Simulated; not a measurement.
# Si(111) ending in CH₃, face by face

A Si(111) slab of 6 atomic planes whose upper face ends in CH₃ on 50 % of the surface atoms and hydrogen on the rest, and whose lower face ends in hydrogen (a = 3.840 Å in the plane for the 1 × 1 cell; the run's own cell, to which the k-points belong, is 2 × 2). Each panel weighs the states by their share in the outer region on that side and the vacuum beyond, unfolded onto the zone of the 1 × 1 surface cell. Taken from a PBE calculation by the program (a plane-wave cutoff of 420 eV and 3 × 3 × 1 k-points). Zero is the highest filled state on the path.

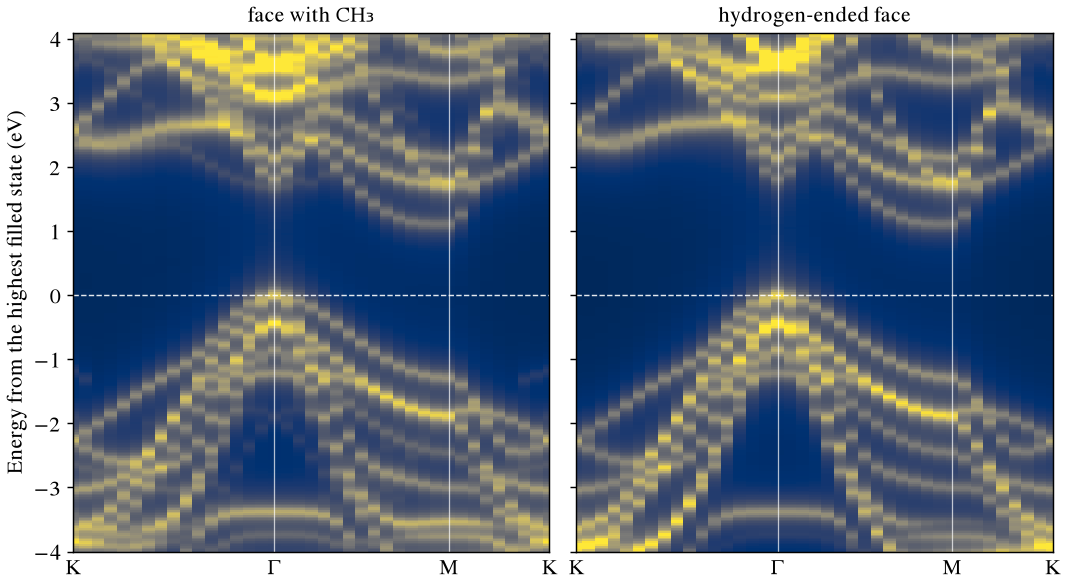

Some levels keep to one side. These, for example, have over 60 % of the weight in the outer layers of one face and under 10 % in those of the other:

| held by | point | energy (eV) | share there (%) | share at the other face (%) |
| --- | --- | --- | --- | --- |
| face with CH₃ | Γ | 3.11 | 81 | 3 |
| face with CH₃ | Γ | 4.00 | 72 | 1 |
| hydrogen-ended face | K | −3.92 | 77 | 3 |

The region with CH₃ holds one atomic plane of Si and that of the other face two, so Si's own bands carry less weight in the former. For comparison, half of the levels shown have more than 19 % of their weight in the outer layers with CH₃ and more than 24 % in those of the other face. In so thin a slab bulk bands appear as separate lines too, which reach both faces. Empty levels, the lowest ones included, can lie mostly in the vacuum beyond the atoms, which counts to the nearer face. For this picture levels are drawn 160 meV wide (full width at half height); bright means much weight. Each panel has its own colour scale. Spin–orbit coupling is left out.

The run (SCF, states at listed k-points and DOS, PBE, Si12H6C, 38 atoms, k-mesh 3×3×1, cutoff 420 eV) took 4 min on 4 threads of Arm Neoverse V2, shared host.
